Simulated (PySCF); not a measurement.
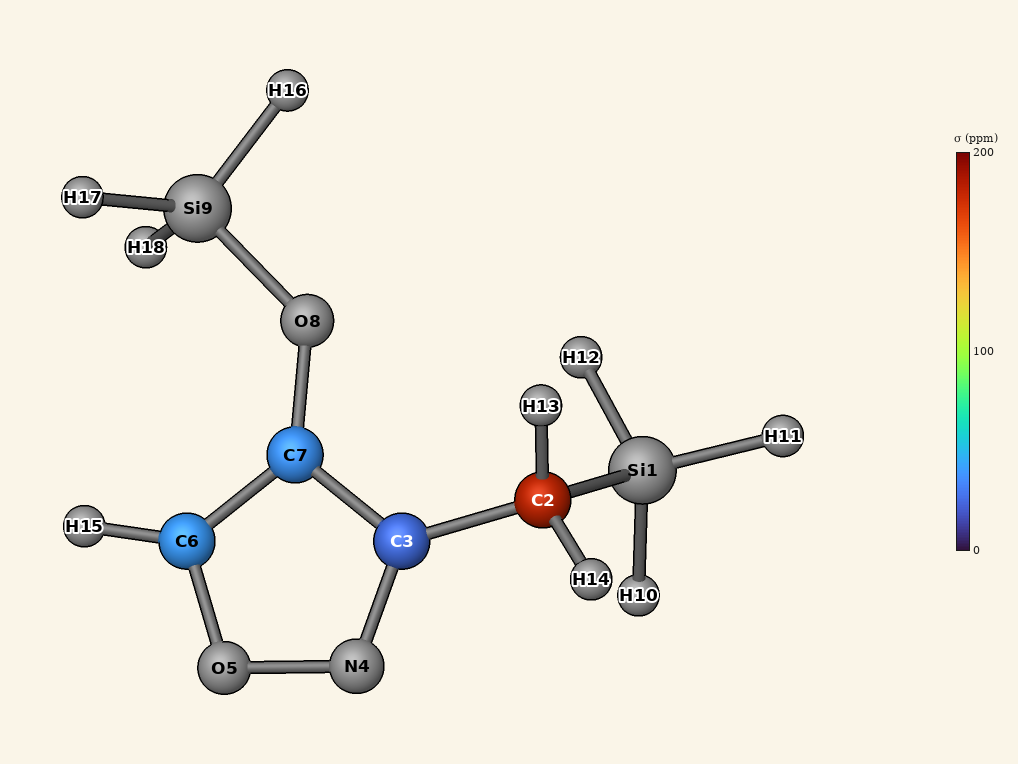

Atoms are coloured by their isotropic NMR shieldings (C only, the others grey). The geometry was computed by an optimisation with GFN2-xTB. No frequency run is at hand to confirm it as a minimum. Method: GIAO PBE0/pcSseg-1 NMR shielding, non-relativistic, gas phase (PySCF 2.14.0).

Give the isotropic NMR shieldings of the C atoms atom by atom.

| atom | σ (ppm) |
| --- | --- |
| C2 | 179.4 |
| C3 | 27.8 |
| C6 | 40.7 |
| C7 | 39.8 |

The geometry is semi-empirical. Around Si such bond lengths and angles can be off by a tenth of an ångström or more and by several degrees, and values that hang on the shape move with them.

The PBE0/pcSseg-1 NMR shielding run behind this (18 atoms in its input) took 79 s (wall time) on one thread of Arm Neoverse N1, with a peak memory of 0.87 GiB. The host was shared with other jobs.
